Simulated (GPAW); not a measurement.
**Screening of a field by H-GeGe-H chair monolayer**

Aim: the dipole that a field along the normal induces in H-GeGe-H chair monolayer.

Calculated with GPAW 26.7.0; GPAW, PAW setups; layer in a repeated cell with vacuum, relaxation of atoms and in-plane cell, in the first sound run; inputs show where later runs differ.

### Step 1. Starting point

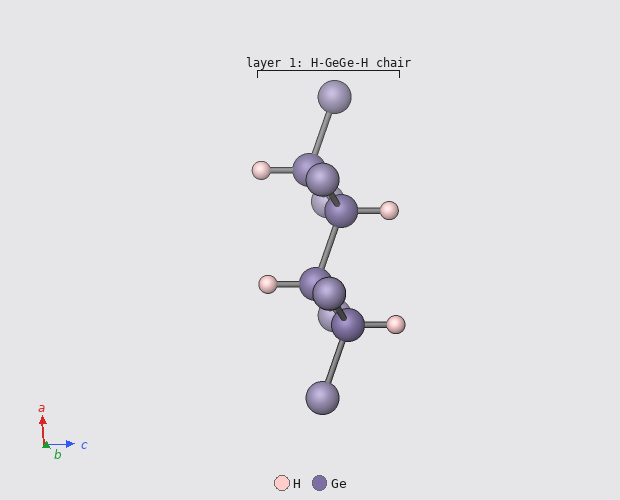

Start, viewed from the side, with the c axis across the page; hydrogen pink, germanium purple. 2×1×1 cells are drawn. Some periodic images of atoms are drawn too.

The cell holds 4 atoms: 2 H and 2 Ge. Cell: a = 3.960 Å, b = 3.960 Å, c = 17.820 Å, α = 90.0°, β = 90.0°, γ = 120.0°. Vacuum lies along c.

### Step 2. Relaxing the atoms

The atoms are relaxed first, since the surface dipole, and with it the work function, follows the positions of the outer layers.

Contents of run.py:

```python
import json
import numpy as np
from ase import Atoms
from ase.filters import FrechetCellFilter
from ase.optimize import BFGS
from gpaw import GPAW, PW

slab = Atoms(
    ['H', 'Ge', 'Ge', 'H'],
    positions=[
        [1.98000, 1.14315, 7.00000],
        [1.98000, 1.14315, 8.51000],
        [-0.00000, 2.28631, 9.31000],
        [-0.00000, 2.28631, 10.82000]],
    cell=[[3.96, 0.0, 0.0], [-1.98, 3.42946, 0.0], [0.0, 0.0, 17.82]],
    pbc=[True, True, True])

slab.calc = GPAW(mode=PW(600), xc='PBE', kpts={'size': (9, 9, 1), 'gamma': True},
                 occupations={'name': 'fermi-dirac', 'width': 0.05}, nbands='200%',
                 convergence={'density': 1e-05}, maxiter=200,
                 symmetry={'tolerance': 1e-3}, txt='slab.txt')
result = {}
# The in-plane cell is free; stress needs a cell that repeats along all three vectors
path = []
opt = BFGS(FrechetCellFilter(slab, mask=[1, 1, 0, 0, 0, 1]), maxstep=0.2)
opt.attach(lambda: path.append((slab.get_potential_energy(), slab.positions.tolist(), slab.get_forces().tolist())))
result['relaxed'] = bool(opt.run(fmax=0.02, steps=45))
result['path'] = path
result['cell'] = slab.cell.tolist()
print('in-plane lattice', slab.cell.cellpar().round(4)[[0, 1, 5]])
energy = slab.get_potential_energy()
fermi = slab.calc.get_fermi_level()
v = slab.calc.get_electrostatic_potential().mean((0, 1)) - fermi
n = slab.calc.get_pseudo_density().mean((0, 1))
L = slab.cell[2, 2]
z = np.arange(len(v)) * L / len(v)
low, high = slab.positions[:, 2].min(), slab.positions[:, 2].max()
below, above = np.interp([low - 4.8, high + 4.8], z, v)
slopes = [np.interp(x, z, np.gradient(v, z)) for x in (low - 4.8, high + 4.8)]
eps = np.array([[slab.calc.get_eigenvalues(k, s) for k in range(len(slab.calc.get_ibz_k_points()))]
                for s in range(slab.calc.get_number_of_spins())]) - fermi
top, bottom = eps[eps < 0].max(), eps[eps > 0].min()
dipole = slab.get_dipole_moment()[2]
print(f'energy {energy:.4f} eV, Fermi level {fermi:.4f} eV, dipole {dipole:.5f} e A')
print(f'potential 4.8 A off the faces, from the Fermi level: lower {below:.4f} eV, upper {above:.4f} eV')
print(f'slope of the potential there: lower {slopes[0]:.5f}, upper {slopes[1]:.5f} eV/A')
print(f'nearest levels on the mesh: {top:.4f} and {bottom:.4f} eV')
print('magnetic moment', round(slab.get_magnetic_moment(), 3))
result.update(energy=energy, fermi=fermi, dipole=dipole, below=below, above=above, slopes=slopes, edges=[top, bottom],
              z=z.tolist(), v=v.tolist(), n=n.tolist(), positions=slab.positions.tolist(),
              forces=slab.get_forces(apply_constraint=False).tolist(), moments=slab.get_magnetic_moments().tolist())
json.dump(result, open('result.json', 'w'))
```

Started as:

```
OMP_NUM_THREADS=1 OPENBLAS_NUM_THREADS=1 python run.py
```

The log of the run:

```text
Step          Energy          fmax
BFGS:    0      -15.261288        0.947339
BFGS:    1      -15.298016        0.411066
BFGS:    2      -15.313950        0.374501
BFGS:    3      -15.321207        0.335329
BFGS:    4      -15.334021        0.302274
BFGS:    5      -15.342181        0.245438
BFGS:    6      -15.345929        0.157445
BFGS:    7      -15.346938        0.088845
BFGS:    8      -15.347762        0.133595
BFGS:    9      -15.349064        0.145706
BFGS:   10      -15.350119        0.091644
BFGS:   11      -15.350512        0.023751
BFGS:   12      -15.350554        0.003479
in-plane lattice [  4.0748   4.0748 120.    ]
energy -15.3506 eV, Fermi level -2.4953 eV, dipole 0.00111 e A
potential 4.8 A off the faces, from the Fermi level: lower 4.4407 eV, upper 4.4407 eV
slope of the potential there: lower -0.00026, upper 0.00026 eV/A
nearest levels on the mesh: -0.5293 and 0.4938 eV
magnetic moment 0.0
```

Elapsed: 3.5 min, on 1 thread of Arm Neoverse V1, shared host; peak memory 0.32 GiB.

Numbers from this step:

| Item | Value |
| --- | --- |
| dipole along the normal | 0.001107 e·Å |
| levels nearest the Fermi level on the mesh | -0.5293, 0.4938 eV from the Fermi level |

The electrostatic potential energy of an electron (without an applied field's), less the Fermi level, planar mean by z:

| z (Å) | electrostatic potential energy of an electron (without an applied field's), less the Fermi level, planar mean (eV) |
| --- | --- |
| 0 | 4.44 |
| 1 | 4.44 |
| 2 | 4.44 |
| 3 | 4.44 |
| 4 | 4.44 |
| 5 | 4.43 |
| 6 | 4.30 |
| 7 | 2.35 |
| 8 | -2.86 |
| 9 | -13.3 |
| 10 | -0.334 |
| 11 | 2.81 |
| 12 | 4.36 |
| 13 | 4.44 |
| 14 | 4.44 |
| 15 | 4.44 |
| 16 | 4.44 |
| 17 | 4.44 |

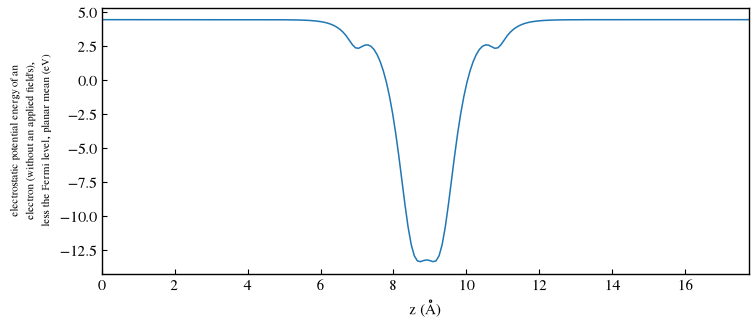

Electrostatic potential energy of an electron (without an applied field's), less the Fermi level, planar mean, plotted against z.

The pseudo valence density, planar mean oscillates, so the rows of the table below give means over windows of 2 Å about each position, cut where the curve ends. Its maxima inside the range that stand out by 2 % of the span (Å: e/Å³): 8.1: 0.209, 9.0: 0.321, 9.7: 0.209. Its minima: 8.5: 0.121, 9.3: 0.121.

Pseudo valence density, planar mean against z; means over each step:

| z (Å) | pseudo valence density, planar mean (e/Å³) |
| --- | --- |
| 2 | 0 |
| 4 | 5.8e-5 |
| 6 | 0.0213 |
| 8 | 0.167 |
| 10 | 0.146 |
| 12 | 0.0138 |
| 14 | 3.3e-5 |
| 16 | 0 |

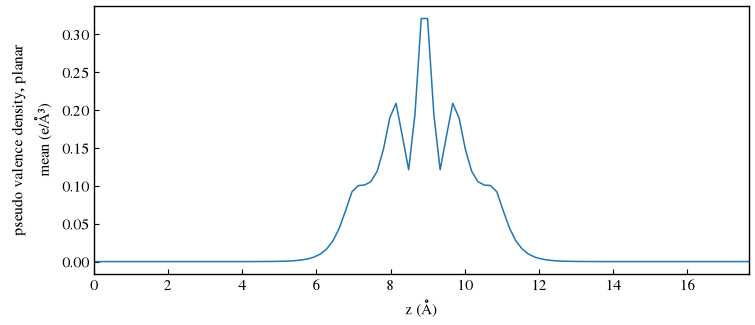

Pseudo valence density, planar mean, plotted against z.

The relaxation lowered the energy of the cell by 0.0893 eV (energies extrapolated to zero smearing; the optimiser's log prints free energies). The largest force left on a free atom is 0.0035 eV/Å.

### Step 3. The slab's potential

The work function is the vacuum plateau of the electrostatic potential less the Fermi level; a dipole layer lets the two faces have plateaus of their own.

This step: GPAW, PAW setups; slab in vacuum (GPAW 26.7.0).

The cell differs from the one that the last finished run ended in (c 17.820 → 17.862 Å).

run.py, as its differences from that of step 2:

```diff
@@ -3,4 +3,2 @@
 from ase import Atoms
-from ase.filters import FrechetCellFilter
-from ase.optimize import BFGS
 from gpaw import GPAW, PW
@@ -10,22 +8,15 @@
     positions=[
-        [1.98000, 1.14315, 7.00000],
-        [1.98000, 1.14315, 8.51000],
-        [-0.00000, 2.28631, 9.31000],
-        [-0.00000, 2.28631, 10.82000]],
-    cell=[[3.96, 0.0, 0.0], [-1.98, 3.42946, 0.0], [0.0, 0.0, 17.82]],
-    pbc=[True, True, True])
+        [2.03738, 1.17628, 7.00000],
+        [2.03738, 1.17628, 8.56375],
+        [0.00000, 2.35256, 9.29787],
+        [0.00000, 2.35256, 10.86161]],
+    cell=[[4.07475, -0.0, 0.0], [-2.03738, 3.52884, 0.0], [0.0, 0.0, 17.8616]],
+    pbc=[True, True, False])
 
-slab.calc = GPAW(mode=PW(600), xc='PBE', kpts={'size': (9, 9, 1), 'gamma': True},
+slab.calc = GPAW(mode=PW(500), xc='PBE', kpts={'size': (9, 9, 1), 'gamma': True},
                  occupations={'name': 'fermi-dirac', 'width': 0.05}, nbands='200%',
                  convergence={'density': 1e-05}, maxiter=200,
+                 poissonsolver={'dipolelayer': 'xy'},
                  symmetry={'tolerance': 1e-3}, txt='slab.txt')
 result = {}
-# The in-plane cell is free; stress needs a cell that repeats along all three vectors
-path = []
-opt = BFGS(FrechetCellFilter(slab, mask=[1, 1, 0, 0, 0, 1]), maxstep=0.2)
-opt.attach(lambda: path.append((slab.get_potential_energy(), slab.positions.tolist(), slab.get_forces().tolist())))
-result['relaxed'] = bool(opt.run(fmax=0.02, steps=45))
-result['path'] = path
-result['cell'] = slab.cell.tolist()
-print('in-plane lattice', slab.cell.cellpar().round(4)[[0, 1, 5]])
 energy = slab.get_potential_energy()
```

The log of the run:

```text
energy -15.3379 eV, Fermi level -2.4989 eV, dipole 0.00125 e A
potential 4.8 A off the faces, from the Fermi level: lower 4.4407 eV, upper 4.4389 eV
slope of the potential there: lower -0.00027, upper 0.00027 eV/A
nearest levels on the mesh: -0.5296 and 0.4941 eV
magnetic moment 0.0
```

The job ended after 21 s (1 thread; peak memory 0.23 GiB).

This step gave:

```yaml
dipole_along_the_normal: 0.001249 e·Å
levels_nearest_the_fermi_level_on_the_mesh: -0.5296, 0.4941 eV from the Fermi level
upper_work_function: 4.439 eV
lower_work_function: 4.441 eV
upper_ionisation_energy: 4.968 eV
```

Electrostatic potential energy of an electron (without an applied field's), less the Fermi level, planar mean against z:

| z (Å) | electrostatic potential energy of an electron (without an applied field's), less the Fermi level, planar mean (eV) |
| --- | --- |
| 0 | 4.44 |
| 1 | 4.44 |
| 2 | 4.44 |
| 3 | 4.44 |
| 4 | 4.44 |
| 5 | 4.43 |
| 6 | 4.31 |
| 7 | 2.37 |
| 8 | -2.50 |
| 9 | -13.3 |
| 10 | -0.596 |
| 11 | 2.73 |
| 12 | 4.35 |
| 13 | 4.43 |
| 14 | 4.44 |
| 15 | 4.44 |
| 16 | 4.44 |
| 17 | 4.44 |

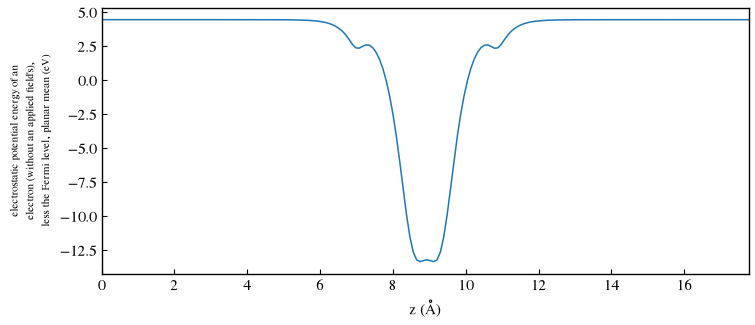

Electrostatic potential energy of an electron (without an applied field's), less the Fermi level, planar mean, plotted against z.

The pseudo valence density, planar mean oscillates, so the rows of the table below give means over windows of 2 Å about each position, cut where the curve ends. Its maxima inside the range that stand out by 2 % of the span (Å: e/Å³): 8.2: 0.207, 8.9: 0.343, 9.7: 0.207. Its minima: 8.6: 0.129, 9.3: 0.129.

Table of pseudo valence density, planar mean by z; means over each step:

| z (Å) | pseudo valence density, planar mean (e/Å³) |
| --- | --- |
| 2 | 0 |
| 4 | 5.4e-5 |
| 6 | 0.0204 |
| 8 | 0.164 |
| 10 | 0.149 |
| 12 | 0.0146 |
| 14 | 3.5e-5 |
| 16 | 0 |

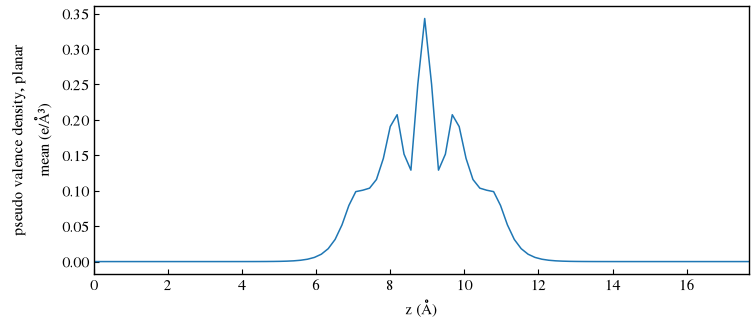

Pseudo valence density, planar mean against z.

The layer is gapped, so the Fermi level lies somewhere inside the gap, set by smearing and numerics, and these work functions are no property of the material; the band edges below the vacuum level are. The potential is flat to 2.7e-4 eV/Å where it is read, so the vacuum is wide enough.

### Step 4. In a field

A uniform field along the normal polarises the slab; the atoms stay fixed, so this is the electronic response alone.

run.py, as its differences from that of step 3:

```diff
@@ -4,2 +4,3 @@
 from gpaw import GPAW, PW
+from gpaw.external import ConstantElectricField
 
@@ -19,2 +20,3 @@
                  poissonsolver={'dipolelayer': 'xy'},
+                 external=ConstantElectricField(-0.2, [0, 0, 1]),
                  symmetry={'tolerance': 1e-3}, txt='slab.txt')
```

The log of the run:

```text
energy -15.3440 eV, Fermi level -2.5012 eV, dipole -0.06083 e A
potential 4.8 A off the faces, from the Fermi level: lower 4.0600 eV, upper 4.8255 eV
slope of the potential there: lower -0.00028, upper 0.00026 eV/A
nearest levels on the mesh: -0.5292 and 0.4937 eV
magnetic moment 0.0
```

It took 86 s on 1 thread; peak memory 0.3 GiB.

Numbers from this step:

- dipole along the normal: -0.06083 e·Å
- levels nearest the Fermi level on the mesh: -0.5292, 0.4937 eV from the Fermi level
- potential below the slab, the applied field's own ramp left out: 4.060 eV from the Fermi level
- potential above the slab, the applied field's own ramp left out: 4.826 eV from the Fermi level

Table of electrostatic potential energy of an electron (without an applied field's), less the Fermi level, planar mean by z:

| z (Å) | electrostatic potential energy of an electron (without an applied field's), less the Fermi level, planar mean (eV) |
| --- | --- |
| 0 | 4.44 |
| 1 | 4.06 |
| 2 | 4.06 |
| 3 | 4.06 |
| 4 | 4.06 |
| 5 | 4.05 |
| 6 | 3.94 |
| 7 | 2.06 |
| 8 | -2.67 |
| 9 | -13.2 |
| 10 | -0.404 |
| 11 | 3.05 |
| 12 | 4.73 |
| 13 | 4.82 |
| 14 | 4.82 |
| 15 | 4.83 |
| 16 | 4.83 |
| 17 | 4.83 |

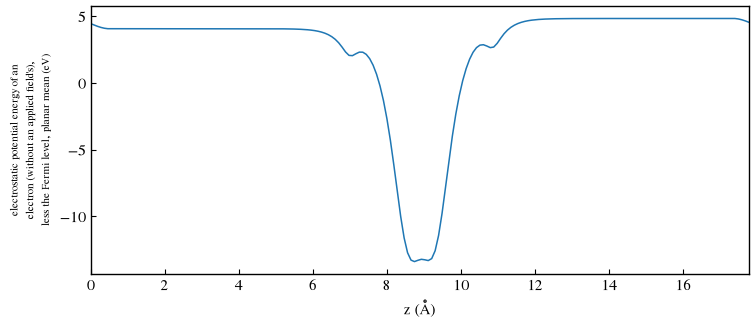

Electrostatic potential energy of an electron (without an applied field's), less the Fermi level, planar mean, plotted against z.

The dipole is now -0.0608 e Å, against 0.0012 in the run without a field.

### Step 5. In a field

run.py, as its differences from that of step 4:

```diff
@@ -20,3 +20,3 @@
                  poissonsolver={'dipolelayer': 'xy'},
-                 external=ConstantElectricField(-0.2, [0, 0, 1]),
+                 external=ConstantElectricField(-0.1, [0, 0, 1]),
                  symmetry={'tolerance': 1e-3}, txt='slab.txt')
```

The log of the run:

```text
energy -15.3394 eV, Fermi level -2.4995 eV, dipole -0.03041 e A
potential 4.8 A off the faces, from the Fermi level: lower 4.2492 eV, upper 4.6319 eV
slope of the potential there: lower -0.00028, upper 0.00027 eV/A
nearest levels on the mesh: -0.5295 and 0.4940 eV
magnetic moment 0.0
```

Run time: 81 s. Hardware: 1 thread; peak memory 0.31 GiB.

Numbers from this step:

```yaml
dipole_along_the_normal: -0.03041 e·Å
levels_nearest_the_fermi_level_on_the_mesh: -0.5295, 0.4940 eV from the Fermi level
potential_below_the_slab_the_applied_field_s_own_ramp_left_out: 4.249 eV from the Fermi level
potential_above_the_slab_the_applied_field_s_own_ramp_left_out: 4.632 eV from the Fermi level
```

Table of electrostatic potential energy of an electron (without an applied field's), less the Fermi level, planar mean by z:

| z (Å) | electrostatic potential energy of an electron (without an applied field's), less the Fermi level, planar mean (eV) |
| --- | --- |
| 0 | 4.44 |
| 1 | 4.25 |
| 2 | 4.25 |
| 3 | 4.25 |
| 4 | 4.25 |
| 5 | 4.24 |
| 6 | 4.12 |
| 7 | 2.21 |
| 8 | -2.59 |
| 9 | -13.3 |
| 10 | -0.500 |
| 11 | 2.89 |
| 12 | 4.54 |
| 13 | 4.63 |
| 14 | 4.63 |
| 15 | 4.63 |
| 16 | 4.63 |
| 17 | 4.63 |

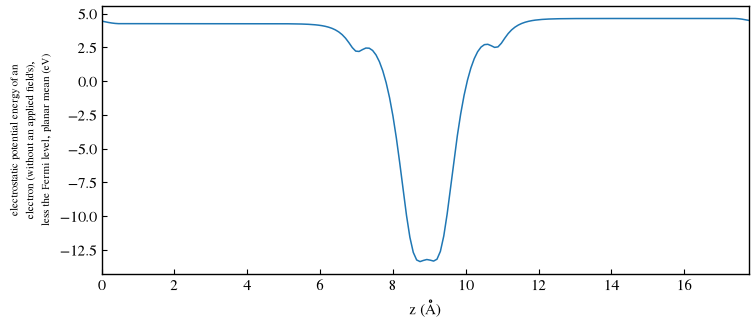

Electrostatic potential energy of an electron (without an applied field's), less the Fermi level, planar mean against z.

The dipole is now -0.0304 e Å, against 0.0012 in the run without a field.

### Step 6. In a field

run.py, as its differences from that of step 5:

```diff
@@ -20,3 +20,3 @@
                  poissonsolver={'dipolelayer': 'xy'},
-                 external=ConstantElectricField(-0.1, [0, 0, 1]),
+                 external=ConstantElectricField(-0.05, [0, 0, 1]),
                  symmetry={'tolerance': 1e-3}, txt='slab.txt')
```

The log of the run:

```text
energy -15.3383 eV, Fermi level -2.4991 eV, dipole -0.01520 e A
potential 4.8 A off the faces, from the Fermi level: lower 4.3443 eV, upper 4.5356 eV
slope of the potential there: lower -0.00027, upper 0.00027 eV/A
nearest levels on the mesh: -0.5296 and 0.4941 eV
magnetic moment 0.0
```

The job ended after 80 s (1 thread; peak memory 0.31 GiB).

### Step 7. Field on

run.py, as its differences from that of step 6:

```diff
@@ -20,3 +20,3 @@
                  poissonsolver={'dipolelayer': 'xy'},
-                 external=ConstantElectricField(-0.05, [0, 0, 1]),
+                 external=ConstantElectricField(0.05, [0, 0, 1]),
                  symmetry={'tolerance': 1e-3}, txt='slab.txt')
```

The log of the run:

```text
energy -15.3383 eV, Fermi level -2.4991 eV, dipole 0.01520 e A
potential 4.8 A off the faces, from the Fermi level: lower 4.5356 eV, upper 4.3443 eV
slope of the potential there: lower -0.00027, upper 0.00027 eV/A
nearest levels on the mesh: -0.5296 and 0.4941 eV
magnetic moment 0.0
```

It took 80 s on 1 thread; peak memory 0.31 GiB.

### Step 8. In a field

run.py, as its differences from that of step 7:

```diff
@@ -20,3 +20,3 @@
                  poissonsolver={'dipolelayer': 'xy'},
-                 external=ConstantElectricField(0.05, [0, 0, 1]),
+                 external=ConstantElectricField(0.1, [0, 0, 1]),
                  symmetry={'tolerance': 1e-3}, txt='slab.txt')
```

The log of the run:

```text
energy -15.3394 eV, Fermi level -2.4995 eV, dipole 0.03041 e A
potential 4.8 A off the faces, from the Fermi level: lower 4.6319 eV, upper 4.2492 eV
slope of the potential there: lower -0.00027, upper 0.00028 eV/A
nearest levels on the mesh: -0.5295 and 0.4940 eV
magnetic moment 0.0
```

It took 80 s on 1 thread; peak memory 0.31 GiB.

Table of electrostatic potential energy of an electron (without an applied field's), less the Fermi level, planar mean by z:

| z (Å) | electrostatic potential energy of an electron (without an applied field's), less the Fermi level, planar mean (eV) |
| --- | --- |
| 0 | 4.44 |
| 1 | 4.63 |
| 2 | 4.63 |
| 3 | 4.63 |
| 4 | 4.63 |
| 5 | 4.62 |
| 6 | 4.49 |
| 7 | 2.52 |
| 8 | -2.42 |
| 9 | -13.3 |
| 10 | -0.690 |
| 11 | 2.57 |
| 12 | 4.17 |
| 13 | 4.24 |
| 14 | 4.25 |
| 15 | 4.25 |
| 16 | 4.25 |
| 17 | 4.25 |

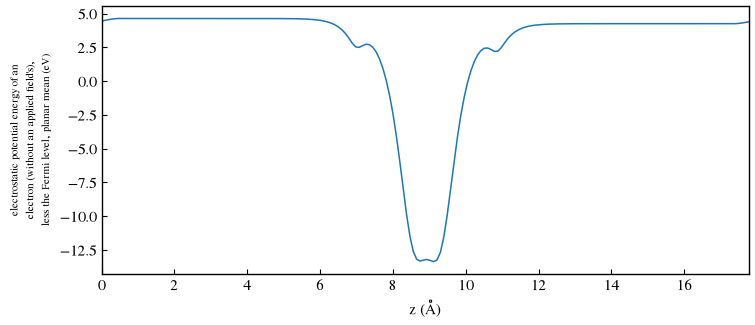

Electrostatic potential energy of an electron (without an applied field's), less the Fermi level, planar mean against z.

The dipole is now 0.0304 e Å, against 0.0012 in the run without a field.

### Step 9. Field on

run.py, as its differences from that of step 8:

```diff
@@ -20,3 +20,3 @@
                  poissonsolver={'dipolelayer': 'xy'},
-                 external=ConstantElectricField(0.1, [0, 0, 1]),
+                 external=ConstantElectricField(0.2, [0, 0, 1]),
                  symmetry={'tolerance': 1e-3}, txt='slab.txt')
```

The log of the run:

```text
energy -15.3440 eV, Fermi level -2.5012 eV, dipole 0.06083 e A
potential 4.8 A off the faces, from the Fermi level: lower 4.8256 eV, upper 4.0600 eV
slope of the potential there: lower -0.00026, upper 0.00028 eV/A
nearest levels on the mesh: -0.5292 and 0.4937 eV
magnetic moment 0.0
```

It took 84 s on 1 thread; peak memory 0.31 GiB.

The dipole is now 0.0608 e Å, against 0.0012 in the run without a field.

(Part 1 of 2 ends here.)

[Logs are printed without paths, hosts, clocks, repeated set-up lines and the standing remarks that a program may print on its own settings, such as how far it seeks lower states.]

[Hosts, paths, dates, database ids (printed as entryN), source tags and the programs' standing remarks are cut or masked in the printed files.]
